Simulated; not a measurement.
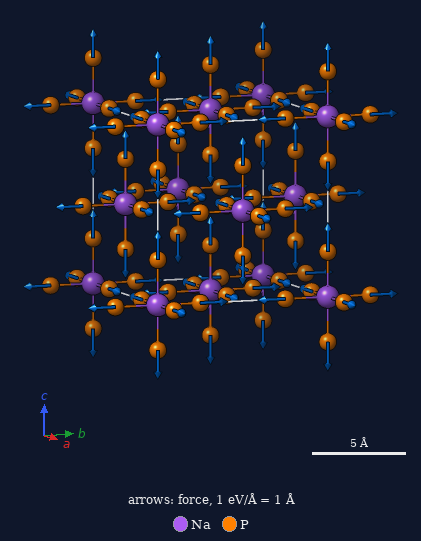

Starting geometry of crystalline NaP6 (a generated structure, set up in Fm-3m) (coarse preliminary run) with the computed forces as blue arrows. A ball-and-stick model of the conventional cell (4 times the calculation's cell), seen slightly off an axis. Lengths and directions refer to the drawn axes.

These are results of DFT PBE, scalar-relativistic, plane waves, PAW, not measurements. (plane-wave cutoff 420 eV; k-point mesh 4 × 4 × 4; occupations gaussian; smearing width 0.1 eV; no spin polarisation; cell and atoms relaxed; force threshold 0.04 eV/Å; at most 70 steps)

> Is this structure relaxed? If not, where do the atoms go?

It isn't relaxed: the largest force vector, on P atoms, is 1.64 eV/Å. The atoms end up moving mostly along the starting forces (cosine between the two patterns 1.00). The largest moves relative to the cell, 0.61 Å, are those of P atoms. Na stays in place. Cell: a = b = c 9.828 → 9.115 Å (−7.3 %). Volume −20.2 %. Some distances before and after: P–P 3.475 → 2.366 Å, Na–P 2.457 → 2.884 Å. New near contacts form: P–P (3.47 → 2.37 Å). The space group stays Fm-3m (No. 225). Over 6 accepted moves (7 points after the start) the energy falls by 11.188 eV per cell of the calculation. Largest force component: 1.6 eV/Å at the start, 0.0037 eV/Å at the end. The pressure goes from −6.13 to −0.01 GPa. At 1 point the geometry stayed and the basis and grid were re-selected for the new cell (energy shift of 1.4 meV per cell of the calculation at most each time). Cost: 14 s on 1 thread of Intel(R) Xeon(R) 6975P-C (Granite Rapids), with other jobs on the host, peak memory 0.52 GiB.
